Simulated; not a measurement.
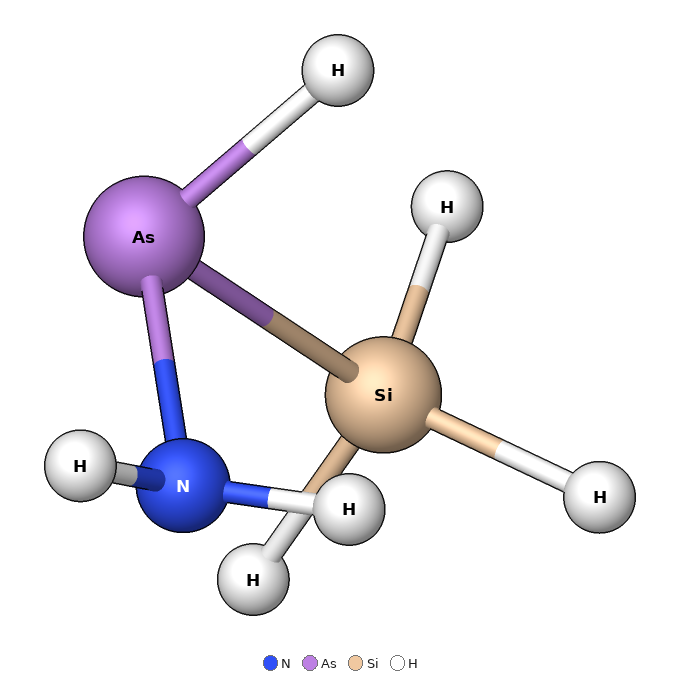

Harmonic vibrations computed with RKS PBE0-D4/def2-TZVP at a stationary point of the same level.

Question: How many imaginary frequencies does it have?

Answer: A minimum: no imaginary frequency, and the lowest mode lies at 132 cm⁻¹.

Question: How many vibrational modes are there, and where do they lie?

Answer: 21 modes: 132, 142, 240, 359, 459, 533, 565, 702, 724, 807, 879, 931, 942, 991, 1586, 2119, 2208, 2224, 2239, 3543, 3642 cm⁻¹.

Time and hardware: a run of the PBE0-D4/def2-TZVP vibrational analysis behind this (9 atoms in its input) took 2.5 min of wall time on 2 threads of Arm Neoverse V1. The host was shared, and the program was a development build.
